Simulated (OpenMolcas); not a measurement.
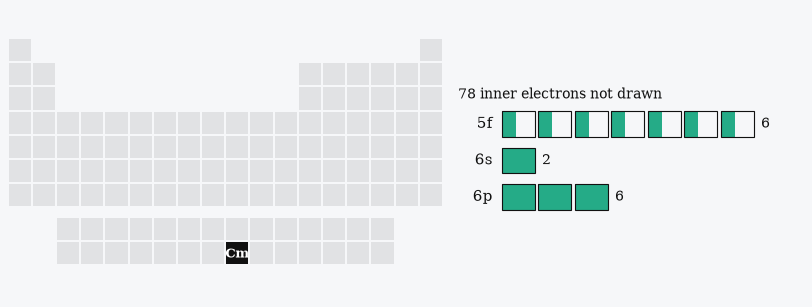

Left, the place of curium in the periodic table; right, the outer shells of the leading configuration of the lowest level: a box for each of the 2l + 1 orbitals, shaded by the share of the shell that is filled, with the electron count at the right.

## Run report: Cm⁴⁺ complex, multiconfigurational calculation (part 1 of 2)

Cm⁴⁺ with 4 ligands (F; tetrahedron, 2.14 Å), with no charges around it. Computed at this level: state-averaged CASSCF, active space 6 electrons in the shell 5f, basis ANO-RCC-VDZP on the metal and ANO-RCC-VDZP on the ligands, DKH2 scalar Hamiltonian, spin-orbit coupling by RASSI with atomic mean-field integrals (OpenMolcas).

**The input**
```
&GATEWAY
Coord
5

Cm 0.0 0.0 0.0
F 1.235530 1.235530 1.235530
F 1.235530 -1.235530 -1.235530
F -1.235530 1.235530 -1.235530
F -1.235530 -1.235530 1.235530
Basis=Cm.ANO-RCC-VDZP,F.ANO-RCC-VDZP
Group=NoSym
NoMove
AngMom=0.0 0.0 0.0
AMFI
RICD
&SEWARD
&RASSCF
FileOrb=start.orb
Symmetry=1
Spin=7
nActEl=6 0 0
Inactive=63
Ras2=7
CIRoot=7 7 1
SDav=7
CIMx=300
Iter=150 100
PrWF=0.3
OrbListing=Nothing
MaxOrb=0
LevShft=1.0
>>> COPY $Project.JobIph JOB001
&RASSCF
FileOrb=start.orb
Symmetry=1
Spin=5
nActEl=6 0 0
Inactive=63
Ras2=7
CIRoot=140 140 1
SDav=140
CIMx=300
Iter=150 100
PrWF=0.3
OrbListing=Nothing
MaxOrb=0
CIOnly
LevShft=1.0
>>> COPY $Project.JobIph JOB002
&RASSCF
FileOrb=start.orb
Symmetry=1
Spin=3
nActEl=6 0 0
Inactive=63
Ras2=7
CIRoot=162 162 1
SDav=588
CIMx=300
Iter=150 100
PrWF=0.3
OrbListing=Nothing
MaxOrb=0
CIOnly
LevShft=1.0
>>> COPY $Project.JobIph JOB003
&RASSCF
FileOrb=start.orb
Symmetry=1
Spin=1
nActEl=6 0 0
Inactive=63
Ras2=7
CIRoot=162 162 1
SDav=490
CIMx=300
Iter=150 100
PrWF=0.3
OrbListing=Nothing
MaxOrb=0
CIOnly
LevShft=1.0
>>> COPY $Project.JobIph JOB004
&RASSI
NrOfJobIphs=3 7 88 73
1 2 3 4 5 6 7
1 2 3 4 5 6 7 8 9 10 11 12 13 14 15 16 17 18 19 20 21 22 23 24 25 26 27
28 29 30 31 32 33 34 35 36 37 38 39 40 41 42 43 44 45 46 47 48 49 50 51
52 53 54 55 56 57 58 59 60 61 62 63 64 65 66 67 68 69 70 71 72 73 74 75
76 77 78 79 80 81 82 83 84 85 86 87 88
1 2 3 4 5 6 7 8 9 10 11 12 13 14 15 16 17 18 19 20 21 22 23 24 25 26 27
28 29 30 31 32 33 34 35 36 37 38 39 40 41 42 43 44 45 46 47 48 49 50 51
52 53 54 55 56 57 58 59 60 61 62 63 64 65 66 67 68 69 70 71 72 73
IphNames
JOB001
JOB002
JOB003
EJob
SpinOrbit
DIPRint=1.0
SOCoupling=1000.0
Subsets=2
Property=9
'ANGMOM' 1 'ANGMOM' 2 'ANGMOM' 3 'MLTPL  1' 1 'MLTPL  1' 2 'MLTPL  1' 3
'AMFI' 1 'AMFI' 2 'AMFI' 3
SOProperty=3
'ANGMOM' 1 'ANGMOM' 2 'ANGMOM' 3
```

The file start.orb holds starting orbitals from an earlier step. A driver script formed the levels outside the program, from RASSI's spin-orbit matrix and the active-space energies, averaged over the components of each term or state.

Run as:
```bash
OMP_NUM_THREADS=1 MOLCAS_MEM=2457 MOLCAS_PROJECT=a pymolcas a.inp > a.log  # once for each step of the input, in one work folder
```

**Output (extracts)**
```
--- SEWARD ---
Basis set label: CM.ANO-RCC...8S7P5D3F1G.

      Electronic valence basis set:
      ------------------
      Associated Effective Charge  96.000000 au
      Associated Actual Charge     96.000000 au
      Nuclear Model: Point charge

      Shell  nPrim  nBasis  Cartesian Spherical Contaminant
         s      26       8        X
         p      23       7        X
         d      17       5                 X
         f      13       3                 X
         g       5       1                 X
                  Relativistic Douglas-Kroll-Hess integrals:
                    - DKH order of Hamiltonian: 2
                    - DKH order of Properties : 0
                  Atomic mean-field integrals
--- RASSCF ---
Wave function specifications:
      -----------------------------

      Number of closed shell electrons         126
      Number of electrons in active shells       6
      Max number of holes in RAS1 space          0
      Max nr of electrons in RAS3 space          0
      Number of inactive orbitals               63
      Number of active orbitals                  7
      Number of secondary orbitals              70
      Spin quantum number                      3.0
      State symmetry                             1
Orbital specifications:
      -----------------------

      Symmetry species                           1
                                                 a
      Frozen orbitals                            0
      Inactive orbitals                         63
      Active orbitals                            7
      RAS1 orbitals                              0
      RAS2 orbitals                              7
      RAS3 orbitals                              0
      Secondary orbitals                        70
      Deleted orbitals                           0
      Number of basis functions                140
      Number of CSFs                             7
      Number of root(s) required                 7
      Iter CI   SX   CI       RASSCF       Energy    max ROT     max BLB   max BLB  Level Ln srch  Step   QN
          iter iter root      energy       change     param      element    value   shift minimum  type update
 Nr of preliminary CI iterations:   1
      Total energies have been shifted. Add               -31000.00 au
        1   1    9    0  -588.66459760    0.00E+00  -5.42E-02   40  92 1  3.61E-01*  1.35   0.00    SX    NO
        2   1    9    0  -589.41052234   -7.46E-01*  2.73E-02   40  92 1  1.07E-01*  0.91   0.00    SX    NO
        3   1    9    0  -589.55881990   -1.48E-01*  1.54E-02   45 105 1  5.51E-02*  0.78   0.00    SX    NO
        4   1    9    0  -589.60001089   -4.12E-02*  8.78E-03   53  80 1  2.67E-02*  0.73   0.00    SX    NO
        5   1    9    0  -589.61302802   -1.30E-02*  8.95E-03   53  80 1  1.44E-02*  0.71   2.15    LS   YES
        6   1    8    0  -589.61829297   -5.26E-03*  3.49E-03   41  93 1 -8.28E-03*  0.69   1.13    QN   YES
        7   1    8    0  -589.61887575   -5.83E-04*  2.06E-03   60 132 1 -3.51E-03*  0.70   1.44    QN   YES
        8   1    7    0  -589.61901972   -1.44E-04*  3.92E-04   37  98 1  1.29E-03*  0.70   1.17    QN   YES
        9   1    7    0  -589.61903775   -1.80E-05*  2.51E-04   43  95 1  6.22E-04*  0.70   1.41    QN   YES
       10   1    7    0  -589.61904358   -5.83E-06* -8.93E-05   43  95 1  2.62E-04*  0.70   1.26    QN   YES
       11   1    6    0  -589.61904450   -9.19E-07* -1.34E-04   39 100 1 -1.42E-04*  0.70   2.50    LS   YES
       12   1    7    0  -589.61904366    8.44E-07* -7.31E-05   39 100 1 -4.50E-04*  0.70   0.22    LS   YES
       13   1    6    0  -589.61904448   -8.26E-07*  5.81E-05   39 100 1 -2.81E-04*  0.70   1.47    QN   YES
       14   1    6    0  -589.61904473   -2.44E-07* -3.00E-05   40  92 1 -4.69E-05   0.70   1.22    QN   YES
       15   1    5    0  -589.61904476   -3.67E-08* -1.17E-05   41  93 1 -1.44E-05   0.70   1.26    QN   YES
       16   1    5    0  -589.61904477   -5.94E-09  -3.51E-06   37  98 1  1.13E-05   0.70   1.18    QN   YES
      Convergence after 16 iterations
       17   1    5    0  -589.61904477   -3.46E-10  -3.51E-06   37  98 1  2.07E-06   0.70   1.18    QN   YES
      Natural orbitals and occupation numbers for root  1
      sym 1:   1.000000   0.000000   1.000000   1.000000   1.000000   1.000000   1.000000
      Natural orbitals and occupation numbers for root  2
      sym 1:  -0.000000   1.000000   1.000000   1.000000   1.000000   1.000000   1.000000
      Natural orbitals and occupation numbers for root  3
      sym 1:   1.000000   1.000000   1.000000   1.000000   0.000000   1.000000   1.000000
::    RASSCF root number  1 Total energy: -31589.62749708
::    RASSCF root number  2 Total energy: -31589.61833881
::    RASSCF root number  3 Total energy: -31589.61833881
::    RASSCF root number  4 Total energy: -31589.61833881
::    RASSCF root number  5 Total energy: -31589.61693329
::    RASSCF root number  6 Total energy: -31589.61693329
::    RASSCF root number  7 Total energy: -31589.61693329
--- RASSCF ---
Wave function specifications:
      -----------------------------

      Number of closed shell electrons         126
      Number of electrons in active shells       6
      Max number of holes in RAS1 space          0
      Max nr of electrons in RAS3 space          0
      Number of inactive orbitals               63
      Number of active orbitals                  7
      Number of secondary orbitals              70
      Spin quantum number                      2.0
      State symmetry                             1
Orbital specifications:
      -----------------------

      Symmetry species                           1
                                                 a
      Frozen orbitals                            0
      Inactive orbitals                         63
      Active orbitals                            7
      RAS1 orbitals                              0
      RAS2 orbitals                              7
      RAS3 orbitals                              0
      Secondary orbitals                        70
      Deleted orbitals                           0
      Number of basis functions                140
      Number of CSFs                           140
      Number of root(s) required               140
      Iter CI   SX   CI       RASSCF       Energy    max ROT     max BLB   max BLB  Level Ln srch  Step   QN
          iter iter root      energy       change     param      element    value   shift minimum  type update
 Nr of preliminary CI iterations:   1
        1   1    0    0-31589.44748993    0.00E+00   0.00E+00   67  88 1 -1.04E-02*  0.00   0.00    SX    NO
      Natural orbitals and occupation numbers for root  1
      sym 1:   0.812313   0.674900   0.940495   0.944753   0.912010   0.911863   0.803666
      Natural orbitals and occupation numbers for root  2
      sym 1:   0.959874   0.674900   0.837385   0.806903   0.872867   0.886401   0.961670
      Natural orbitals and occupation numbers for root  3
      sym 1:   0.857635   0.806888   0.923707   0.834382   0.960019   0.950166   0.667202
::    RASSCF root number  1 Total energy: -31589.53199543
::    RASSCF root number  2 Total energy: -31589.53199543
::    RASSCF root number  3 Total energy: -31589.53035281
::    RASSCF root number  4 Total energy: -31589.53035281
::    RASSCF root number  5 Total energy: -31589.53035281
::    RASSCF root number  6 Total energy: -31589.52506453
::    RASSCF root number  7 Total energy: -31589.52506453
::    RASSCF root number  8 Total energy: -31589.52492158
::    RASSCF root number  9 Total energy: -31589.52492158
::    RASSCF root number 10 Total energy: -31589.52492158
::    RASSCF root number 11 Total energy: -31589.52461779
::    RASSCF root number 12 Total energy: -31589.51856011
::    RASSCF root number 13 Total energy: -31589.51856011
::    RASSCF root number 14 Total energy: -31589.51856011
::    RASSCF root number 15 Total energy: -31589.51854742
::    RASSCF root number 16 Total energy: -31589.51854742
::    RASSCF root number 17 Total energy: -31589.51854742
::    RASSCF root number 18 Total energy: -31589.51692503
::    RASSCF root number 19 Total energy: -31589.51692503
::    RASSCF root number 20 Total energy: -31589.51692503
::    RASSCF root number 21 Total energy: -31589.51679422
::    RASSCF root number 22 Total energy: -31589.51679422
::    RASSCF root number 23 Total energy: -31589.51623582
::    RASSCF root number 24 Total energy: -31589.51623582
::    RASSCF root number 25 Total energy: -31589.51623582
::    RASSCF root number 26 Total energy: -31589.51423270
::    RASSCF root number 27 Total energy: -31589.51423270
::    RASSCF root number 28 Total energy: -31589.51338330
::    RASSCF root number 29 Total energy: -31589.51338330
::    RASSCF root number 30 Total energy: -31589.51338330
--- RASSCF ---
Wave function specifications:
      -----------------------------

      Number of closed shell electrons         126
      Number of electrons in active shells       6
      Max number of holes in RAS1 space          0
      Max nr of electrons in RAS3 space          0
      Number of inactive orbitals               63
      Number of active orbitals                  7
      Number of secondary orbitals              70
      Spin quantum number                      1.0
      State symmetry                             1
Orbital specifications:
      -----------------------

      Symmetry species                           1
                                                 a
      Frozen orbitals                            0
      Inactive orbitals                         63
      Active orbitals                            7
      RAS1 orbitals                              0
      RAS2 orbitals                              7
      RAS3 orbitals                              0
      Secondary orbitals                        70
      Deleted orbitals                           0
      Number of basis functions                140
      Number of CSFs                           588
      Number of root(s) required               162
      Iter CI   SX   CI       RASSCF       Energy    max ROT     max BLB   max BLB  Level Ln srch  Step   QN
          iter iter root      energy       change     param      element    value   shift minimum  type update
 Nr of preliminary CI iterations:   1
        1   1    0    0-31589.43854603    0.00E+00   0.00E+00   67  88 1 -1.23E-02*  0.00   0.00    SX    NO
      Natural orbitals and occupation numbers for root  1
      sym 1:   1.014913   0.279461   0.921969   0.921265   1.015003   0.959489   0.887899
      Natural orbitals and occupation numbers for root  2
      sym 1:   0.888419   0.279289   0.922725   0.921016   1.014494   0.959787   1.014271
      Natural orbitals and occupation numbers for root  3
      sym 1:   0.921241   0.279192   1.013844   0.888723   0.959945   1.014277   0.922778
::    RASSCF root number  1 Total energy: -31589.45876347
::    RASSCF root number  2 Total energy: -31589.45876347
::    RASSCF root number  3 Total energy: -31589.45876347
::    RASSCF root number  4 Total energy: -31589.45820797
::    RASSCF root number  5 Total energy: -31589.45820797
::    RASSCF root number  6 Total energy: -31589.45817585
::    RASSCF root number  7 Total energy: -31589.45817585
::    RASSCF root number  8 Total energy: -31589.45817585
::    RASSCF root number  9 Total energy: -31589.45808780
::    RASSCF root number 10 Total energy: -31589.45752800
::    RASSCF root number 11 Total energy: -31589.45752800
::    RASSCF root number 12 Total energy: -31589.45752800
::    RASSCF root number 13 Total energy: -31589.45737953
::    RASSCF root number 14 Total energy: -31589.45737953
::    RASSCF root number 15 Total energy: -31589.45737953
::    RASSCF root number 16 Total energy: -31589.45455528
::    RASSCF root number 17 Total energy: -31589.45455528
::    RASSCF root number 18 Total energy: -31589.45455528
::    RASSCF root number 19 Total energy: -31589.45446389
::    RASSCF root number 20 Total energy: -31589.45446389
::    RASSCF root number 21 Total energy: -31589.45360844
::    RASSCF root number 22 Total energy: -31589.45360844
::    RASSCF root number 23 Total energy: -31589.45360844
::    RASSCF root number 24 Total energy: -31589.45353431
::    RASSCF root number 25 Total energy: -31589.45353431
::    RASSCF root number 26 Total energy: -31589.45353431
::    RASSCF root number 27 Total energy: -31589.45320909
::    RASSCF root number 28 Total energy: -31589.45320909
::    RASSCF root number 29 Total energy: -31589.45320909
::    RASSCF root number 30 Total energy: -31589.45311750
--- RASSCF ---
Wave function specifications:
      -----------------------------

      Number of closed shell electrons         126
      Number of electrons in active shells       6
      Max number of holes in RAS1 space          0
      Max nr of electrons in RAS3 space          0
      Number of inactive orbitals               63
      Number of active orbitals                  7
      Number of secondary orbitals              70
      Spin quantum number                      0.0
      State symmetry                             1
Orbital specifications:
      -----------------------

      Symmetry species                           1
                                                 a
      Frozen orbitals                            0
      Inactive orbitals                         63
      Active orbitals                            7
      RAS1 orbitals                              0
      RAS2 orbitals                              7
      RAS3 orbitals                              0
      Secondary orbitals                        70
      Deleted orbitals                           0
      Number of basis functions                140
      Number of CSFs                           490
      Number of root(s) required               162
      Iter CI   SX   CI       RASSCF       Energy    max ROT     max BLB   max BLB  Level Ln srch  Step   QN
          iter iter root      energy       change     param      element    value   shift minimum  type update
 Nr of preliminary CI iterations:   1
        1   1    0    0-31589.39751900    0.00E+00   0.00E+00   67  88 1 -1.47E-02*  0.00   0.00    SX    NO
      Natural orbitals and occupation numbers for root  1
      sym 1:   0.871907   0.243751   1.046843   0.871907   1.046843   1.046843   0.871907
      Natural orbitals and occupation numbers for root  2
      sym 1:   0.821289   0.948616   1.021462   0.924696   1.038172   1.053260   0.192506
      Natural orbitals and occupation numbers for root  3
      sym 1:   0.905033   0.190001   1.043334   0.946712   1.017269   1.051929   0.845721
::    RASSCF root number  1 Total energy: -31589.42660310
::    RASSCF root number  2 Total energy: -31589.42654544
::    RASSCF root number  3 Total energy: -31589.42654544
::    RASSCF root number  4 Total energy: -31589.42654544
::    RASSCF root number  5 Total energy: -31589.42651031
::    RASSCF root number  6 Total energy: -31589.42651031
::    RASSCF root number  7 Total energy: -31589.42651031
::    RASSCF root number  8 Total energy: -31589.42650091
::    RASSCF root number  9 Total energy: -31589.42440813
::    RASSCF root number 10 Total energy: -31589.42239514
::    RASSCF root number 11 Total energy: -31589.42239514
::    RASSCF root number 12 Total energy: -31589.42227283
::    RASSCF root number 13 Total energy: -31589.42227283
::    RASSCF root number 14 Total energy: -31589.42227283
::    RASSCF root number 15 Total energy: -31589.42226611
::    RASSCF root number 16 Total energy: -31589.42226611
::    RASSCF root number 17 Total energy: -31589.42226611
::    RASSCF root number 18 Total energy: -31589.42212555
::    RASSCF root number 19 Total energy: -31589.42212555
::    RASSCF root number 20 Total energy: -31589.42212555
::    RASSCF root number 21 Total energy: -31589.42197591
::    RASSCF root number 22 Total energy: -31589.42183736
::    RASSCF root number 23 Total energy: -31589.42183736
::    RASSCF root number 24 Total energy: -31589.42183736
::    RASSCF root number 25 Total energy: -31589.42172915
::    RASSCF root number 26 Total energy: -31589.42172915
::    RASSCF root number 27 Total energy: -31589.41968658
::    RASSCF root number 28 Total energy: -31589.41968658
::    RASSCF root number 29 Total energy: -31589.41968658
::    RASSCF root number 30 Total energy: -31589.41907986
```

(Continued in part 2.) Outcome of the run: converged.

The OpenMolcas run behind this (5 atoms in its input) took 2.7 min (wall time) on one thread of Arm Neoverse V2. The host was shared with other jobs.
